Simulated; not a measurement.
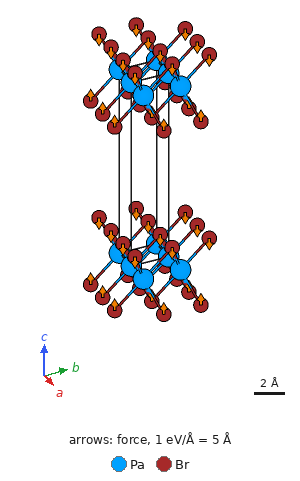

Starting geometry of a crystal of PaBr$_{2}$ (built on the CdI2 type) with the computed forces as orange arrows. Style: ball-and-stick. Shown: the cell of the calculation, repeated 2 × 1 × 1 with one cell outlined, slightly off an axis.

Case: volume × 1.020.

These are results of DFT PBEsol, scalar-relativistic, plane waves, PAW, not measurements. Set-up: plane-wave cutoff 420 eV; k-point mesh 10 × 10 × 4; occupations gaussian; smearing width 0.05 eV; collinear spin; cell relaxed at fixed volume; force threshold 0.01 eV/Å; at most 40 steps.

Question: What follows when this structure is relaxed?

Answer: It isn't relaxed: the largest force vector, on Br atoms, is 0.18 eV/Å. The atoms end up moving mostly along the starting forces (cosine between the two patterns 1.00). After 2 accepted moves (4 points after the start) the energy has fallen by 2.3 meV per atom. The largest force component goes from 0.18 to 0.0047 eV/Å. Pressure: −0.80 GPa at the start and 0.01 GPa at the end. The line search rejected the trial step at point 1 of the run. The SCF was repeated once at an unchanged geometry on a basis and grid sized afresh for the cell, which shifted the energy by less than 0.05 meV per atom at most. The largest moves relative to the cell, 0.042 Å, are those of Br atoms. Pa stays in place. The drawn cell changes at constant volume: a = b 3.513 → 3.490 Å (−0.6 %), c 13.037 → 13.207 Å (+1.3 %). Among the contacts that change: Pa–Pa 3.513 → 3.490 Å, Br–Pa 2.924 → 2.905 Å. The space group stays P-3m1 (No. 164). Cost: 61 s on 4 threads of Arm Neoverse N1, with other jobs on the host, peak memory 0.65 GiB.
